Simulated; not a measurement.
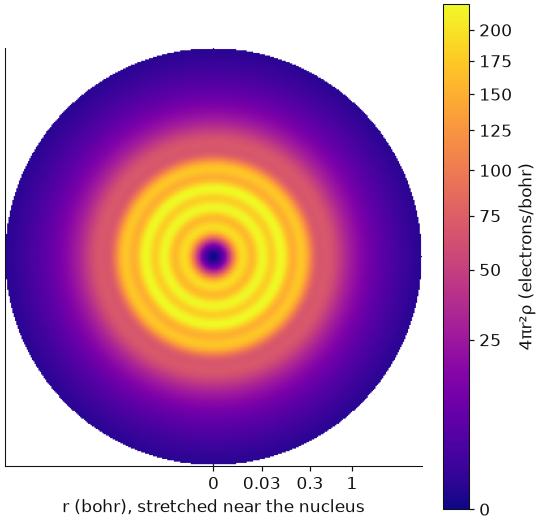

Figure 1. The radial density 4πr²ρ as a disc about the nucleus, with the radius drawn as r to the power 0.3. There are 5 maxima, at r = 0.00593, 0.0321, 0.0929, 0.220 and 0.507 bohr, parted by minima at 0.0140, 0.0566, 0.160 and 0.439 bohr, inside which lie 2.2, 10.6, 30.3 and 63.7 electrons. The outermost maximum rises little above the minimum before it. The configuration has 7 principal shells, so not every shell has a maximum of its own.

Atomic calculation, with input and output: Mt (charge +0.4)

Mt with charge +0.4 in the configuration [Rn] 5f14 6d7 7s1.6 (6d3/2: 4, 6d5/2: 3). Computed at this level: Dirac Kohn-Sham, PBEsol, spin-unpolarised, spherical densities, point nucleus (the in-house radial solver).

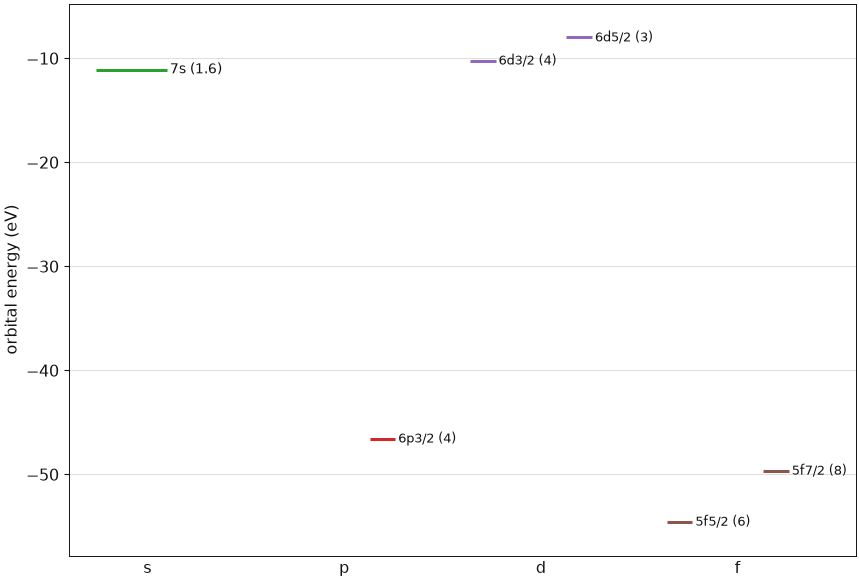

Figure 2. The outer levels are drawn (occupations in brackets, the lower j at the left of each column). The highest occupied level is 6d5/2 at −8.00 eV. From the top down the occupied levels run 6d5/2 (−8.00 eV), 6d3/2 (−10.2 eV), 7s (−11.1 eV), 6p3/2 (−46.6 eV), 5f7/2 (−49.7 eV), 5f5/2 (−54.6 eV). Spin-orbit splittings: 6d 2.23 eV, 5f 4.91 eV.

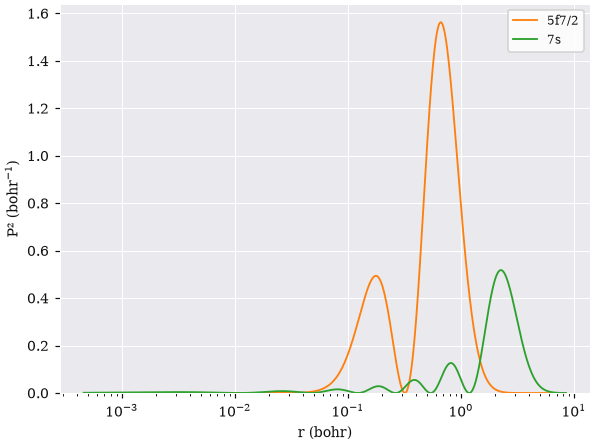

Figure 3. The radial probability densities P² (large components) of 5f7/2 and 7s. 5f7/2: outer maximum at 0.663 bohr, ⟨r⟩ = 0.788 bohr, 1 node, eigenvalue −49.7 eV; 7s: outer maximum at 2.26 bohr, ⟨r⟩ = 2.63 bohr, 6 nodes, eigenvalue −11.1 eV.

These pictures come from the run below.

The input:
```
Z 109
configuration [Rn] 5f14 6d7 7s1.6
relativity Dirac
functional pbe_sol,pbe_sol
spin unpolarised
j_filling energy
nucleus point
c 137.035999084
```

Energies in input and log are in hartree, lengths in bohr.

The program's output:
```
1s1/2   1   2.0000       -6573.82935231
2s1/2   1   2.0000       -1318.10430221
2p1/2   1   2.0000       -1275.65734436
2p3/2   1   4.0000        -932.69453229
3s1/2   1   2.0000        -350.04007094
3p1/2   1   2.0000        -331.20987762
3p3/2   1   4.0000        -248.76493629
3d3/2   1   4.0000        -221.92764995
3d5/2   1   6.0000        -207.43012769
4s1/2   1   2.0000         -98.23971167
4p1/2   1   2.0000         -89.45493866
4p3/2   1   4.0000         -66.22824312
4d3/2   1   4.0000         -53.29495105
4d5/2   1   6.0000         -49.45675030
4f5/2   1   6.0000         -32.44713852
4f7/2   1   8.0000         -31.33126192
5s1/2   1   2.0000         -24.67657517
5p1/2   1   2.0000         -20.88891950
5p3/2   1   4.0000         -14.38804769
5d3/2   1   4.0000          -9.08329342
5d5/2   1   6.0000          -8.15481338
5f5/2   1   6.0000          -2.00500331
5f7/2   1   8.0000          -1.82460725
6s1/2   1   2.0000          -4.22461565
6p1/2   1   2.0000          -2.94587903
6p3/2   1   4.0000          -1.71114752
6d3/2   1   4.0000          -0.37591249
6d5/2   1   3.0000          -0.29412318
7s1/2   1   1.6000          -0.40731026
Etot -44057.57931112659
Ekin 62216.339332551885
Encl -121446.65415712923
Eh 15829.702600046387
Exc -656.9670865956275
err 1.4004006111113284e-09
it 15
```

Key numbers:

- outcome: converged
- total energy: −44057.5793 hartree
- kinetic energy: 62216.3393 hartree
- electron–nucleus energy: −121446.6542 hartree
- Hartree energy: 15829.7026 hartree
- exchange–correlation energy: −656.967087 hartree
- radius at density 0.001 e/bohr³: 4.39 bohr
- SCF iterations: 15
- hardware: 1 CPU thread, shared host

Run time: the run behind this took 0.26 s of wall time on one thread (processor not recorded).
